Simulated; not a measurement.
# A vibronic line shape

A model of a colour centre with displaced harmonic modes; the modes are chosen for illustration and stand for no material. The left panel shows two vibrations and how strongly an electronic transition excites each, the right one the spectrum that follows at 0 K. The transition without any vibration lies at 3.320 eV (dashed).

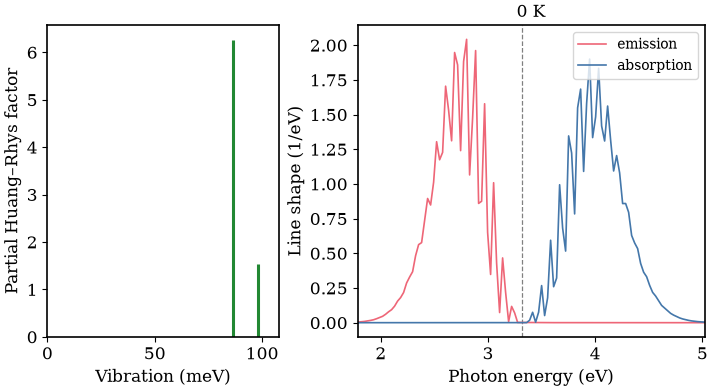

The Huang–Rhys factors add up to 7.80, the mean number of quanta that the transition leaves behind at low temperature. The mode at 86.4 meV carries the largest part of the relaxation energy, which is 0.69 eV in all. At absolute zero the zero-phonon line has a share exp(−7.80) = 0.00041 of the line shape, before the factor of the photon energy that emission and absorption add, so the spectrum is all sideband. Emission peaks at 2.800 eV and absorption at 3.948 eV, on either side of the zero-phonon line.

Unless a measurement is named, the values are calculated.

Run time: 0.57 s on 1 thread of Arm Neoverse N1, shared host (sum-sidebands (post-processing)).
